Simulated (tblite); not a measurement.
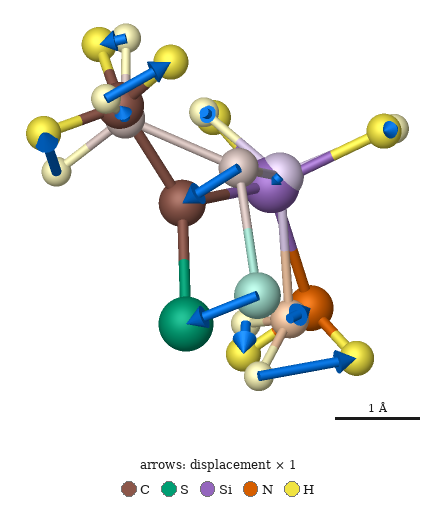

This is a relaxation of C₂H₇NSSi (charge −1, multiplicity 2). The starting structure is drawn faded, the final one solid; blue arrows show the displacements, at their true length. The two geometries are superimposed by the best rigid fit.

A ball-and-stick model, seen from a free direction.

These are results of tblite, GFN2-xTB geometry optimisation, gas phase, not measurements. 

What happened in the run?

After 153 geometry steps the energy has fallen by 0.653 eV. An H atom moves most after the best rigid fit: 1.24 Å. By element the largest moves are H 1.24 Å, S 0.96 Å, C 0.86 Å, N 0.40 Å, Si 0.14 Å. Some distances before and after: C–S 1.776 → 1.723 Å, N–Si 1.797 → 1.755 Å, H–N 1.046 → 1.011 Å, C–H 1.123 → 1.094 Å. Bond angles that change, for instance: C–Si–H 105.0° → 119.5°, C–C–Si 109.6° → 120.8°, S–C–Si 113.6° → 121.7°. Among other motions, groups turn about N–Si by about 70°. Cost: 0.84 s on 1 thread of Arm Neoverse V1, on a shared host.
